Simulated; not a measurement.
# InS (GaSe type monolayer): the gap up the ladder of methods, part 2 of 2

Aim: the gap of InS (GaSe type monolayer) at several levels of theory on one structure, with the time that each takes.

Density functionals, hybrids and G0W0, plane waves, PAW. Known limits of the many-body steps: finite bands, screening cutoff and k mesh; no spin-orbit coupling in G0W0; d shells not analysed; screening cutoff under 40 eV in some runs.

So far. Step 3 (PBE+SOC on the 6×6×1 mesh): Over mesh and listed points the gap is 1.854 eV, from k = (0.100, 0.100, 0.000) to k = Γ. The least direct gap found is 1.940 eV, at k = Γ. On the 6×6×1 mesh alone the same run gives 1.859 eV, so that mesh misses an edge of PBE+SOC: 1.859 − 1.854 = +0.005 eV. PBE+SOC against PBE: 1.854 − 1.854 = +0.000 eV, with the same mesh, set of files (read in its fully relativistic form for the spin-orbit run) and cutoff, and both edges at the same k points.

**5. G0W0@PBE, 6×6×1 mesh, 404 empty bands, screening to 55 eV, PAW set soft_1 files**

G0W0 replaces the xc potential by a self-energy built once from the orbitals of the start. Levels are corrected in the window of bands that the input names, at points of the mesh.

This step: G0W0 on PBE, plane waves, PAW; PAW set soft_1.

input.yaml reads:

```yaml
crystal:
  lattice:
    - [3.8746893249, 0.0, 0.0]
    - [-1.9373446625, 3.3555793872, 0.0]
    - [0.0, 0.0, 33.6]
  atoms:
    - { symbol: In, position: [0.3333333333, 0.6666666667, 0.5416468943] }
    - { symbol: In, position: [0.3333333333, 0.6666666667, 0.4583531057] }
    - { symbol: S, position: [0.6666666667, 0.3333333333, 0.5771881512] }
    - { symbol: S, position: [0.6666666667, 0.3333333333, 0.4228118488] }
  periodic: [true, true, false]
kpoints:
  mp_grid: { grid: [6, 6, 1] }
hamiltonian:
  xc: pbe
  pseudopotentials: { kind: paw, paw: { folder: soft_1 } }
scf:
  occupations: { method: fixed }
  convergence: { dr2_threshold: 1.0e-10 }
gw:
  n_empty_bands: 404
  ecut_chi: 55.0
  qp_bands: [v2, c2]
  qp_kpoints: band_edges
  screening: { model: contour_deformation }
```

Run with:

```bash
dft run input.yaml --threads 8 --pin off --max-ram 17510MiB --backend cpu --events-out ev --progress --plain --runs-dir out
```

Numbers of over 12 decimals in the logs are rounded to 6 here.

The log of the run:

```text
[...]
Crystal: 4 atoms, lattice volume = 436.861 Å³
Basis set: ecut = 420 eV, 8657 PW (Γ)
Bands: 23, of which v1, the nominal top of the filled ones, is band 19 counted from 1 (18 counted from 0)
Symmetry: 12 space group operations
[...]
k-points: 7 of 36 (time reversal used)
[...]
1    21     -2.4524    -7.4734    -3.6264   -11.8409  0.7764    -1.6984    -1.7113  root
[...]
6    18     -7.7791   -17.6217     2.6559   -14.3444  0.7091    -8.4152    -8.4006  root
     6    19     -7.2946   -15.1387     1.3714   -13.0699  0.7598    -8.0027    -7.9920  root
     6    20     -3.6757    -7.2372    -3.0067   -10.7410  0.7812    -3.1739    -3.1786  root
     6    21     -2.8666   -10.4528    -3.5359   -15.0048  0.7658    -1.8257    -1.8505  root
[key lines of the parts left out:]
SCF converged after 11 iterations
Free energy (F): -13002.066605 eV
Fermi energy:    -6.407394 eV
```

Elapsed: 68 s, on 8 threads of INTEL XEON PLATINUM 8581C at 2.10GHz (Emerald Rapids), shared host; peak memory 7.3 GiB.

This step gave:

| Quantity | Value |
| --- | --- |
| bands summed | 423 |
| plane waves in the screening matrix | 419 |
| G0W0 gap over the corrected points | 3.187 eV |
| k of the valence top | 0, 0.1667, 0 |
| k of the conduction bottom | 0, 0, 0 |
| starting gap on the mesh | 1.857 eV |
| Z at the valence top | 0.7478 |
| Z at the conduction bottom | 0.7794 |
| least direct G0W0 gap over the corrected points | 3.281 eV |

Over all 7 irreducible mesh points the G0W0 gap is 3.187 eV, from k = (0.000, 0.167, 0.000) to k = Γ. The PBE gap of this run on the mesh is 1.857 eV. The two states that bound the G0W0 gap lie that far apart at the start, so the correction of the gap is 3.187 − 1.857 = +1.330 eV.

**6. Gap and time by level**

Each gap is the least one over the points named; times are wall times on shared hosts, not benchmarks. A G0W0 time includes the run's own self-consistent start. Runs with listed points see these and the mesh alone, so an edge that moves elsewhere is missed. Rows marked * are further runs, not shown as steps, whose inputs differ from the G0W0 step on the same start in the columns given; solver thresholds can differ too.

| level | mesh | files, cutoff | bands summed, screening | points | gap (eV) | valence top | conduction bottom | least direct gap (eV) | time |
| --- | --- | --- | --- | --- | --- | --- | --- | --- | --- |
| PBE | 6×6×1 | soft_1 PAW, 420 eV | - | mesh and path | 1.854 | (0.100, 0.100, 0.000) | Γ | 1.942 | 2.2 s |
| PBE+SOC | 6×6×1 | soft_1 PAW, 420 eV | - | mesh and listed points | 1.854 | (0.100, 0.100, 0.000) | Γ | 1.940 | 6.1 s |
| HSE06 | 3×3×1 | soft_1 PAW, 420 eV | - | mesh and listed points | 2.731 | (0.100, 0.100, 0.000) | Γ | 2.801 | 15 s |
| G0W0@PBE* | 6×6×1 | soft_1 PAW, 420 eV | 182, 30 eV | all 7 irreducible mesh points | 3.197 | (0.000, 0.167, 0.000) | Γ | 3.312 | 18 s |
| G0W0@PBE | 6×6×1 | soft_1 PAW, 420 eV | 423, 55 eV | all 7 irreducible mesh points | 3.187 | (0.000, 0.167, 0.000) | Γ | 3.281 | 68 s |

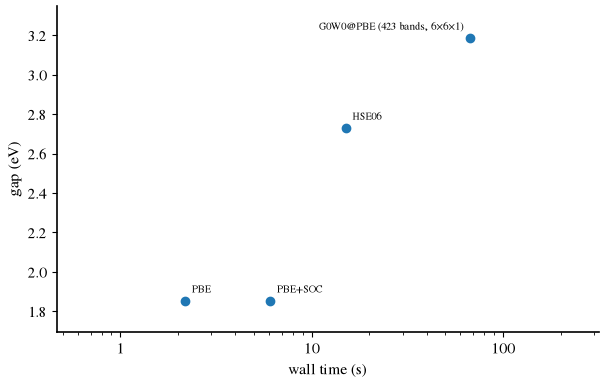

Gap against wall time for the runs shown as steps.

**7. Outcome**

- PBE, over mesh and path: 1.854 eV
- PBE+SOC, over mesh and listed points: 1.854 eV
- HSE06, over mesh and listed points: 2.731 eV
- G0W0@PBE (423 bands, 6×6×1), over all 7 irreducible mesh points: 3.187 eV
- known limits: finite bands, screening cutoff and k mesh; no spin-orbit coupling in G0W0; d shells not analysed; screening cutoff under 40 eV in some runs

What this shows: The rows run from 1.854 eV (PBE+SOC) to 3.197 eV (G0W0@PBE (182 bands, 6×6×1)). They differ in mesh, bands and screening cutoff of G0W0 and the points over which the gap was sought as well as in level, so only pairs that share these are like for like. PBE+SOC against PBE: 1.854 − 1.854 = +0.000 eV, with the same mesh, set of files (read in its fully relativistic form for the spin-orbit run) and cutoff, and both edges at the same k points. The spin-orbit run sees mesh and listed points alone, so its gap is an upper bound: the coupling can move an edge off these points, the more so as this crystal has no centre of inversion, and the change over the zone, its sign included where it is small, is not known. G0W0@PBE (423 bands, 6×6×1) moves the gap of its own start on the mesh by 3.187 − 1.857 = +1.330 eV, between the same two levels. Over mesh and path, PBE puts the valence top at k = (0.100, 0.100, 0.000), where no G0W0 correction was computed. The G0W0 gap over the whole zone is therefore not known from this run; at its settings it can only be equal to or under the 3.187 eV found, and no correction is carried over from another point. For the start itself the gap is 1.854 eV over mesh and path and 1.857 eV on the mesh of the G0W0 run. What spin-orbit coupling does to the G0W0 levels was not computed, so no sum with the G0W0 gap is formed. For G0W0@PBE: from 182 bands and 30 eV to 423 bands and 55 eV the gap moves by 3.187 − 3.197 = −0.010 eV; bands and screening cutoff rise together, so their parts are not told apart. Two runs can't test a law of convergence, so the limit is not known. The G0W0 runs are scalar-relativistic. One-shot GW is known to converge slowly in bands for compounds with shallow d shells. The cell holds In; the filling of the d shell and its place against the gap were not analysed here. No pair of G0W0 runs that differ in the mesh alone is shown (6×6×1 is a supercell whose nearest images lie 23 Å apart), so the error from the mesh is not known here. G0W0 is shown with one set of atomic data (soft_1 PAW), so the error from the files is not known here. A screening cutoff under 40 eV is crude: G0W0@PBE with 182 bands at 30 eV.

[Paths, hosts, dates, memory and timing lines, banners, echoed tables and standing remarks are left out of the program output.]

[Logs are printed without paths, hosts, clocks, repeated set-up lines and the standing remarks that a program may print on its own settings, such as how far it seeks lower states.]

[Runs of the session that timed out or met a known fault of the program may be left out.]

[Cells called generated may have been cut or substituted from an entry of the Crystallography Open Database or the Materials Project.]

[Hosts, paths, dates, database ids (printed as entryN), source tags and the programs' standing remarks are cut or masked in the printed files.]
